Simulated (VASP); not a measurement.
# A VASP study of GaAs (PBE): structure first, properties next, part 3 of 5

Aim: relax GaAs with PBE, compute its properties on that cell and hold them against experiment. The start is a cell from a database of measured crystal structures.

VASP 6.6.1, plane waves and PAW; the level of theory is named at each step.

So far, gap on the k-mesh (eV): step 2 (full relaxation (PBE)) 0.160; step 3 (second relaxation) 0.160; step 6 (density of states (PBE)) 0.163. The relaxed cell has a = 5.745 Å (conventional setting).

## 7. Vibrations at Γ (PBE)

Level of this step: PBE; plane waves and PAW (Ga_d, As) (VASP).

Zone-centre modes test whether the atoms sit at a minimum within this cell. IBRION = 8 takes the force constants from linear response, which needs tightly converged orbitals.

The input, INCAR:

```
SYSTEM = GaAs
PREC = Accurate
ENCUT = 400
EDIFF = 1E-08
NELM = 100
ISMEAR = 1
SIGMA = 0.2
LREAL = .FALSE.
ALGO = Normal
GGA = PE
NBANDS = 15
LORBIT = 11
LWAVE = .FALSE.
LCHARG = .FALSE.
KPAR = 2
IBRION = 8
ISIF = 2
```

The input, POSCAR:

```
GaAs
1.0
    0.0000000000      2.8722583366      2.8722583366
    2.8722583366      0.0000000000      2.8722583366
    2.8722583366      2.8722583366      0.0000000000
Ga As
1 1
Direct
    0.0000000000      0.0000000000      0.0000000000
    0.2500000000      0.2500000000      0.2500000000
```

The input, KPOINTS:

```
Automatic mesh
0
Gamma
12 12 12
0 0 0
```

PAW data sets: Ga_d and As (PBE family, release 64).

Command:

```bash
> mpirun -np 2 vasp_std
```

What it wrote:

```text
[... set-up lines as in an earlier step ...]
 entering main loop
       N       E                     dE             d eps       ncg     rms          rms(c)
DAV:   1     0.746251200339E+02    0.74625E+02   -0.79719E+03  2198   0.140E+03
DAV:   2    -0.266667230088E+01   -0.77292E+02   -0.74222E+02  2454   0.281E+02
DAV:   3    -0.833840392532E+01   -0.56717E+01   -0.56517E+01  2601   0.639E+01
DAV:   4    -0.842324943562E+01   -0.84846E-01   -0.84829E-01  2605   0.880E+00
DAV:   5    -0.842448007052E+01   -0.12306E-02   -0.12306E-02  2751   0.924E-01    0.276E+00
DAV:   6    -0.828715476484E+01    0.13733E+00   -0.22240E-01  3309   0.789E+00    0.165E+00
DAV:   7    -0.827069008768E+01    0.16465E-01   -0.58565E-02  2742   0.175E+00    0.557E-01
DAV:   8    -0.827155465319E+01   -0.86457E-03   -0.97565E-03  2636   0.118E+00    0.913E-02
DAV:   9    -0.827194113401E+01   -0.38648E-03   -0.94827E-04  2622   0.399E-01    0.532E-02
DAV:  10    -0.827200747733E+01   -0.66343E-04   -0.67425E-05  2753   0.789E-02    0.290E-02
DAV:  11    -0.827206111405E+01   -0.53637E-04   -0.79229E-05  2433   0.681E-02    0.365E-03
DAV:  12    -0.827206147085E+01   -0.35680E-06   -0.12782E-06  2741   0.152E-02    0.147E-03
DAV:  13    -0.827206188062E+01   -0.40978E-06   -0.54138E-07  2615   0.532E-03    0.604E-04
DAV:  14    -0.827206187427E+01    0.63583E-08   -0.10652E-08  2159   0.121E-03
   1 F= -.82720619E+01 E0= -.82721925E+01  d E =0.391920E-03
 Linear response reoptimize wavefunctions to high precision
DAV:   1    -0.827206190533E+01   -0.31064E-07   -0.41109E-09  2589   0.542E-04
DAV:   2    -0.827206190534E+01   -0.14097E-10   -0.95382E-11  1794   0.749E-05
 Linear response DOF=           2
 Linear response progress:
  Degree of freedom:   1/  2
       N       E                     dE             d eps       ncg     rms          rms(c)
RMM:   1    -0.164425020369E+00   -0.16443E+00    0.65561E-02 10636   0.789E+00
RMM:   2    -0.163268412345E+00    0.11566E-02   -0.25016E-02 15989   0.131E+00    0.421E-02
RMM:   3    -0.163417671484E+00   -0.14926E-03   -0.32352E-03 16750   0.390E-01    0.267E-02
RMM:   4    -0.163222805889E+00    0.19487E-03   -0.16974E-03 17657   0.171E-01    0.832E-03
RMM:   5    -0.163182618174E+00    0.40188E-04   -0.72764E-05 17569   0.427E-02    0.377E-03
RMM:   6    -0.163181296906E+00    0.13213E-05   -0.20304E-05 16960   0.164E-02    0.495E-04
RMM:   7    -0.163178406514E+00    0.28904E-05    0.37070E-06 17397   0.679E-03    0.288E-04
RMM:   8    -0.163180601085E+00   -0.21946E-05    0.27875E-06 16629   0.290E-03    0.583E-05
RMM:   9    -0.163181200640E+00   -0.59956E-06   -0.35602E-07 17528   0.127E-03    0.240E-05
RMM:  10    -0.163181330338E+00   -0.12970E-06    0.70639E-07 17276   0.588E-04    0.857E-06
RMM:  11    -0.163181322755E+00    0.75829E-08    0.31569E-07 16780   0.278E-04    0.261E-06
RMM:  12    -0.163181322110E+00    0.64480E-09    0.37744E-07 17565   0.136E-04    0.315E-06
RMM:  13    -0.163181393262E+00   -0.71152E-07    0.58663E-08 17363   0.710E-05    0.123E-06
RMM:  14    -0.163181391865E+00    0.13966E-08    0.13119E-07 17812   0.395E-05    0.477E-07
RMM:  15    -0.163181402434E+00   -0.10569E-07    0.34082E-08 15221   0.245E-05    0.252E-07
RMM:  16    -0.163181405494E+00   -0.30604E-08    0.37206E-08 14461   0.176E-05    0.479E-08
 first order change of Fermi-energy  -0.24329E-04
 force on displaced ion       1 direction 1 :  -8.446  -0.000  -0.000
 Linear response progress:
  Degree of freedom:   2/  2
       N       E                     dE             d eps       ncg     rms          rms(c)
RMM:   1    -0.442117561943E-01   -0.44212E-01    0.63940E-02 18404   0.142E+00
RMM:   2    -0.434906960207E-01    0.72106E-03   -0.37622E-03 15003   0.354E-01    0.777E-02
RMM:   3    -0.434844785095E-01    0.62175E-05   -0.27188E-04 16976   0.112E-01    0.441E-02
RMM:   4    -0.437088844243E-01   -0.22441E-03   -0.33987E-05 16604   0.518E-02    0.423E-03
RMM:   5    -0.437195783669E-01   -0.10694E-04   -0.18098E-06 17262   0.151E-02    0.234E-03
RMM:   6    -0.437087824607E-01    0.10796E-04   -0.82924E-07 16449   0.500E-03    0.524E-04
RMM:   7    -0.437082302918E-01    0.55217E-06   -0.16697E-07 17100   0.173E-03    0.181E-04
RMM:   8    -0.437079634939E-01    0.26680E-06   -0.36812E-08 16387   0.737E-04    0.509E-05
RMM:   9    -0.437079519110E-01    0.11583E-07    0.98584E-09 16483   0.271E-04    0.914E-06
RMM:  10    -0.437079045501E-01    0.47361E-07   -0.14218E-10 17055   0.995E-05    0.355E-06
RMM:  11    -0.437079132182E-01   -0.86681E-08   -0.15593E-09 16914   0.423E-05    0.119E-06
 first order change of Fermi-energy   0.29626E-03
 force on displaced ion       2 direction 1 :  -8.368  -0.000  -0.000
 Linear response finished
```

The job ended after 3.1 min (2 MPI ranks of Intel Xeon Platinum 8488C (Sapphire Rapids), shared host; peak memory 0.8 GiB; 6.2 min of CPU time).

OUTCAR, selected parts (step 7):

```text
   k-points           NKPTS =     72   k-points in BZ     NKDIM =     72   number of bands    NBANDS=     15

   NELECT =      18.0000    total number of electrons

  Total        0.0084928      0.0084928      0.0084928      0.0000000      0.0000000      0.0000000
  in kB        0.2871179      0.2871179      0.2871179      0.0000000      0.0000000      0.0000000
  external PRESSURE =       0.2871179 kB  Pullay stress =       0.0000000 kB

 POSITION                                       TOTAL-FORCE (eV/Angst)
 -----------------------------------------------------------------------------------
      0.00000      0.00000      0.00000        -0.000000     -0.000000     -0.000000
      1.43613      1.43613      1.43613         0.000000      0.000000      0.000000
 -----------------------------------------------------------------------------------
    total drift:                                0.000003      0.000003      0.000003

 Eigenvectors and eigenvalues of the dynamical matrix
 ----------------------------------------------------

   1 f  =    7.543481 THz    47.397087 2PiTHz  251.623432 cm-1    31.197315 meV
             X         Y         Z           dx          dy          dz
      0.000000  0.000000  0.000000     0.000000    0.721319    0.000000
      1.436129  1.436129  1.436129     0.000000   -0.692603    0.000000

   2 f  =    7.543481 THz    47.397087 2PiTHz  251.623432 cm-1    31.197315 meV
             X         Y         Z           dx          dy          dz
      0.000000  0.000000  0.000000     0.721319    0.000000    0.000000
      1.436129  1.436129  1.436129    -0.692603    0.000000    0.000000

   3 f  =    7.543481 THz    47.397087 2PiTHz  251.623432 cm-1    31.197315 meV
             X         Y         Z           dx          dy          dz
      0.000000  0.000000  0.000000     0.000000    0.000000    0.721319
      1.436129  1.436129  1.436129     0.000000    0.000000   -0.692603

   4 f/i=    0.017582 THz     0.110469 2PiTHz    0.586463 cm-1     0.072712 meV
             X         Y         Z           dx          dy          dz
      0.000000  0.000000  0.000000    -0.692603    0.000000    0.000000
      1.436129  1.436129  1.436129    -0.721319    0.000000    0.000000

   5 f/i=    0.017582 THz     0.110469 2PiTHz    0.586463 cm-1     0.072712 meV
             X         Y         Z           dx          dy          dz
      0.000000  0.000000  0.000000     0.000000   -0.692603    0.000000
      1.436129  1.436129  1.436129     0.000000   -0.721319    0.000000

   6 f/i=    0.017582 THz     0.110469 2PiTHz    0.586463 cm-1     0.072712 meV
             X         Y         Z           dx          dy          dz
      0.000000  0.000000  0.000000     0.000000    0.000000   -0.692603
      1.436129  1.436129  1.436129     0.000000    0.000000   -0.721319

 ELASTIC MODULI CONTR FROM IONIC RELAXATION (kBar)
 Direction    XX          YY          ZZ          XY          YZ          ZX
 --------------------------------------------------------------------------------
 XX          -0.0000      0.0000      0.0000      0.0000     -0.0000     -0.0000
 YY           0.0000     -0.0000      0.0000      0.0000      0.0000      0.0000
 ZZ           0.0000      0.0000     -0.0000     -0.0000      0.0000     -0.0000
 XY           0.0000      0.0000     -0.0000   -150.7488      0.0000      0.0000
 YZ          -0.0000      0.0000      0.0000      0.0000   -150.7488      0.0000
 ZX          -0.0000      0.0000     -0.0000      0.0000      0.0000   -150.7488
 --------------------------------------------------------------------------------

[... 6 parts as in an earlier step ...]

[... 4 further parts left out ...]
```

Energies printed during the response cycles are not total energies of the cell. The gap is under twice the smearing width, so the edge states are partly filled and the run can't tell a small gap from a semimetal. Methfessel-Paxton smearing is not meant for a cell with a gap.

Numbers from this step:

```
bands                          : 15
irreducible k-points           : 72
pressure of the cell           : 0.02871 GPa
largest force of the cell      : 0 eV/Å
Fermi energy                   : 3.558 eV
gap on the k-mesh              : 0.1635 eV
least direct gap on the k-mesh : 0.1635 eV
```

Transverse limit, no LO-TO splitting. Modes at Γ, with each element's share of the kinetic energy:

```
mode  frequency (cm⁻¹)  symmetry  Ga %  As %
   1              -0.6  acoustic    48    52
   2              -0.6  acoustic    48    52
   3              -0.6  acoustic    48    52
   4             251.6        T2    52    48
   5             251.6        T2    52    48
   6             251.6        T2    52    48
```

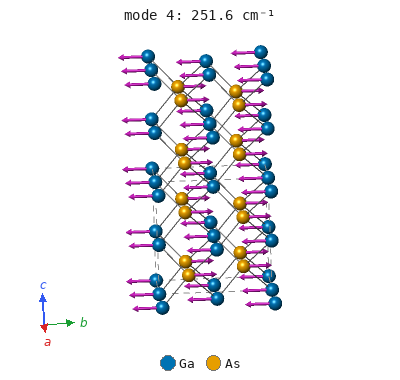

Displacement patterns of mode 4 at Γ; arrows are exaggerated. Bonds to atoms that aren't drawn are left out. 2×1×2 conventional cells are drawn. Some periodic images of atoms are drawn too.

The three acoustic modes lie within 0.6 cm⁻¹ of zero, and all others are real. By the characters of their eigenvectors the optical modes sort into (cm⁻¹) Raman active: T2 252; infrared active: T2 252.

## 8. Optical spectrum (PBE)

LOPTICS sums transitions from filled to empty bands. NBANDS is raised for it.

The input, INCAR:

```
SYSTEM = GaAs
PREC = Accurate
ENCUT = 400
EDIFF = 1E-06
NELM = 100
ISMEAR = 0
SIGMA = 0.05
LREAL = .FALSE.
ALGO = Normal
GGA = PE
NBANDS = 25
LORBIT = 11
LWAVE = .FALSE.
LCHARG = .FALSE.
KPAR = 2
LOPTICS = .TRUE.
NEDOS = 1500
CSHIFT = 0.1
```

POSCAR is that of step 7.

The input, KPOINTS:

```
Automatic mesh
0
Gamma
9 9 9
0 0 0
```

Command:

```bash
> mpirun -np 2 vasp_std
```

What it wrote:

```text
[... set-up lines as in an earlier step ...]
 entering main loop
       N       E                     dE             d eps       ncg     rms          rms(c)
DAV:   1     0.102341647715E+03    0.10234E+03   -0.66085E+03  2009   0.837E+02
DAV:   2     0.301902674838E+01   -0.99323E+02   -0.90262E+02  1958   0.260E+02
DAV:   3    -0.820350763672E+01   -0.11223E+02   -0.11118E+02  2158   0.568E+01
DAV:   4    -0.842109086451E+01   -0.21758E+00   -0.21750E+00  2006   0.846E+00
DAV:   5    -0.842299309000E+01   -0.19022E-02   -0.19021E-02  2290   0.784E-01    0.276E+00
DAV:   6    -0.828493096443E+01    0.13806E+00   -0.12092E-01  2587   0.475E+00    0.165E+00
DAV:   7    -0.826835878918E+01    0.16572E-01   -0.44664E-02  2185   0.106E+00    0.562E-01
DAV:   8    -0.826934868718E+01   -0.98990E-03   -0.80635E-03  2026   0.676E-01    0.964E-02
DAV:   9    -0.826975822272E+01   -0.40954E-03   -0.76827E-04  2104   0.239E-01    0.564E-02
DAV:  10    -0.826982274742E+01   -0.64525E-04   -0.46582E-05  2116   0.402E-02    0.314E-02
DAV:  11    -0.826987899173E+01   -0.56244E-04   -0.60059E-05  1959   0.367E-02    0.304E-03
DAV:  12    -0.826987935493E+01   -0.36319E-06   -0.96850E-07  2129   0.618E-03
   1 F= -.82698794E+01 E0= -.82698747E+01  d E =-.927456E-05
 optical routines
 imaginary and real dielectric function
 recalculating local potential from charge density
 direction            1
 direction            2
 direction            3
```

It took 15 s on 2 MPI ranks; peak memory 0.36 GiB.

From OUTCAR (step 8):

```text
   k-points           NKPTS =     35   k-points in BZ     NKDIM =     35   number of bands    NBANDS=     25

   NELECT =      18.0000    total number of electrons

 E-fermi :   3.5839

 k-point     1 :       0.0000    0.0000    0.0000
  band No.  band energies     occupation
    ...
      5     -11.1667      2.00000
      6      -8.8998      2.00000
      7       3.4952      1.98795
      8       3.4952      1.98795
      9       3.4952      1.98795
     10       3.6580      0.03615
     11       7.2062      0.00000
     12       7.2062      0.00000
     13       7.2062      0.00000
     14      10.9340      0.00000
    ...

  Total       -0.0025337     -0.0025337     -0.0025337      0.0000000      0.0000000      0.0000000
  in kB       -0.0856568     -0.0856568     -0.0856568      0.0000000      0.0000000      0.0000000
  external PRESSURE =      -0.0856568 kB  Pullay stress =       0.0000000 kB

 POSITION                                       TOTAL-FORCE (eV/Angst)
 -----------------------------------------------------------------------------------
      0.00000      0.00000      0.00000        -0.000000      0.000000      0.000000
      1.43613      1.43613      1.43613         0.000000     -0.000000     -0.000000
 -----------------------------------------------------------------------------------
    total drift:                                0.000003      0.000003      0.000003

  FREE ENERGIE OF THE ION-ELECTRON SYSTEM (eV)
  ---------------------------------------------------
  free  energy   TOTEN  =        -8.2698793549 eV

  energy  without entropy=       -8.2698700804  energy(sigma->0) =       -8.26987472

 plasma frequency squared (from intraband transitions) (eV^2)
  --------------------------------------------------------------------------------------
       0.000       0.000      -0.000
       0.000       0.000      -0.000
      -0.000      -0.000       0.000

[... 10 parts as in an earlier step ...]

[... 6 further parts left out ...]
```

With so small a gap the low-energy part of the spectrum hangs on the few k-points near the gap and is not converged. These are independent-particle spectra without excitons or local fields, and fine structure depends on the mesh and on CSHIFT.

This step gave:

| Item | Value |
| --- | --- |
| bands | 25 |
| irreducible k-points | 35 |
| Fermi energy | 3.584 eV |
| pressure | -0.008566 GPa |
| gap on the k-mesh | 0.1628 eV |
| least direct gap on the k-mesh | 0.1628 eV |

The imaginary dielectric function, xx has structure finer than the step of the table below, so its rows give means over 1 eV, whole bins alone (the curve runs from 0 to 25.0 eV). Peaks (eV: height): 0.2: 195, 4.1: 34.1.

The imaginary dielectric function, xx by photon energy; means over each step:

```
photon energy (eV)  imaginary dielectric function, xx
                 1                               5.77
                 2                               13.3
                 3                               12.3
                 4                               20.2
                 5                               11.7
                 6                               6.25
                 7                               3.74
                 8                               2.52
                 9                               1.82
                10                               1.19
                11                              0.844
                12                              0.526
                13                              0.494
                14                              0.330
                15                              0.316
                16                              0.211
                17                              0.253
                18                              0.198
                19                              0.206
                20                              0.214
                21                              0.164
                22                              0.147
                23                             0.0981
                24                              0.107
```

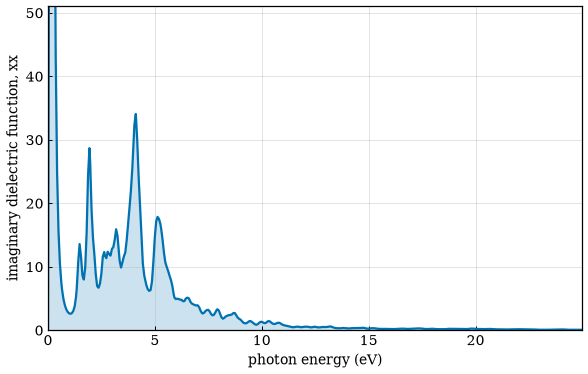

Imaginary dielectric function, xx against photon energy. Below 1 eV the curve runs off the scale.

Real dielectric function, xx against photon energy:

```
photon energy (eV)  real dielectric function, xx
                 0                           228
                 2                          4.09
                 4                          10.1
                 6                         -6.13
                 8                         -3.40
                10                         -1.56
                12                        -0.823
                14                        -0.359
                16                        8.0e-4
                18                         0.191
                20                         0.305
                22                         0.430
                24                         0.527
```

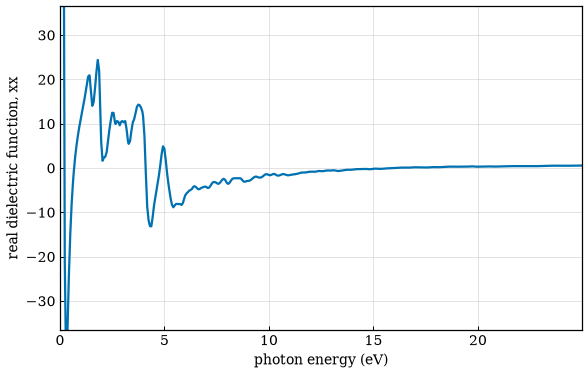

Real dielectric function, xx, plotted against photon energy. Below 1 eV the curve runs off the scale.

The mean of ε2 over directions passes 5 % of its top at 0.03 eV, against a least direct gap of 0.16 eV on this mesh; what lies under the gap is the tail of the broadening by CSHIFT.

[end of part 3 of 5]

[Lines on the potential files, build, host, timing and source positions are cut from VASP's logs without a mark.]

[Logs are printed without paths, hosts, clocks, repeated set-up lines and the standing remarks that a program may print on its own settings, such as how far it seeks lower states.]

[Hosts, paths, dates, database ids (printed as entryN), source tags and the programs' standing remarks are cut or masked in the printed files.]

[A measured line is paired with the nearest computed mode of its activity, which favours agreement.]

[In band tables of VASP the shares of atoms and orbitals are scaled to a sum of 1 inside the atoms' spheres.]
